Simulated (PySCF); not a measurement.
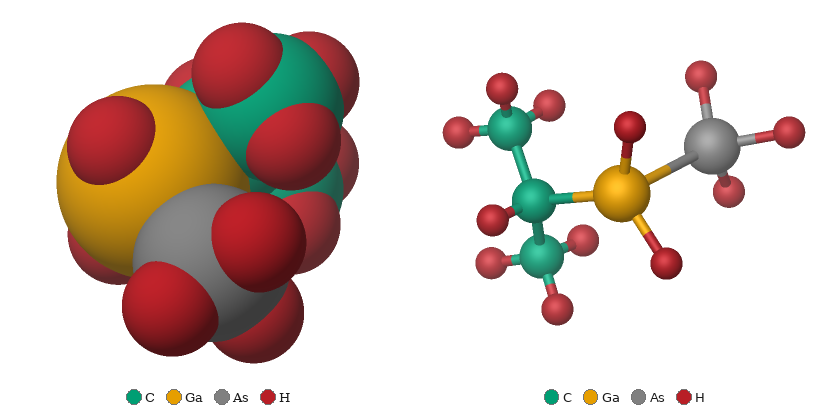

The same structure drawn twice, from different directions.

The geometry was computed by an optimisation with PBE0-D3(BJ)/def2-SVP. No frequency run is at hand to confirm it as a minimum.

Identify the structure.

Formula C3H12AsGa. Its SMILES string is `C[CH](C)[GaH2-][AsH3+]`. Coordination, clear cases only: 3 C tetrahedral; 1 As tetrahedral.

Cost: the PBE0-D3(BJ)/def2-SVP geometry optimisation behind this (17 atoms in its input) took 1.9 min on one thread (processor not recorded).
